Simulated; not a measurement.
# Where the states of liquid Zr at 2800 K lie

Liquid Zr at 2800 K. The cell, 70 atoms, is a snapshot of molecular dynamics with a classical force field. Calculated with the PBE functional (a plane-wave cutoff of 420 eV and 2 × 2 × 2 k-points). The curves show what each shell contributes.

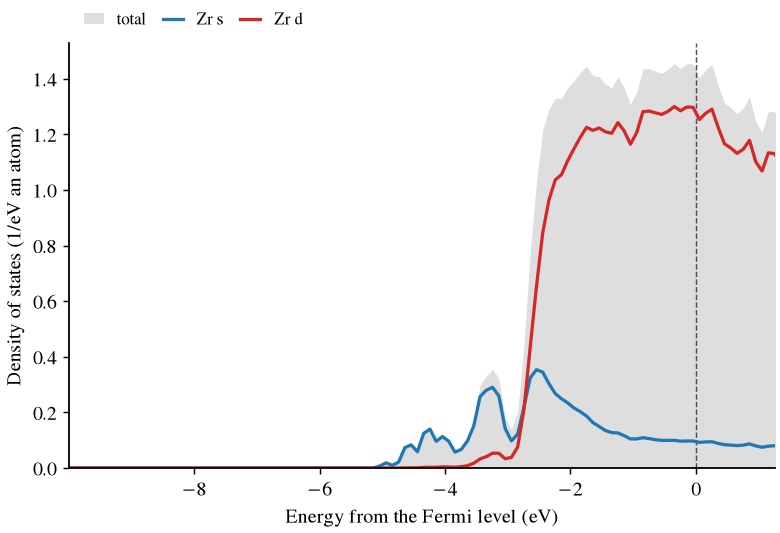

There is no gap: within half an eV of the Fermi level the cell has 1.4 states per eV and atom on average, almost all Zr d. Another cell of the same composition would give a somewhat different curve.

Measured cost: 8.6 min on 4 threads of Arm Neoverse V2, shared host (SCF and DOS, PBE, Zr, 70 atoms, k-mesh 2×2×2, cutoff 420 eV).
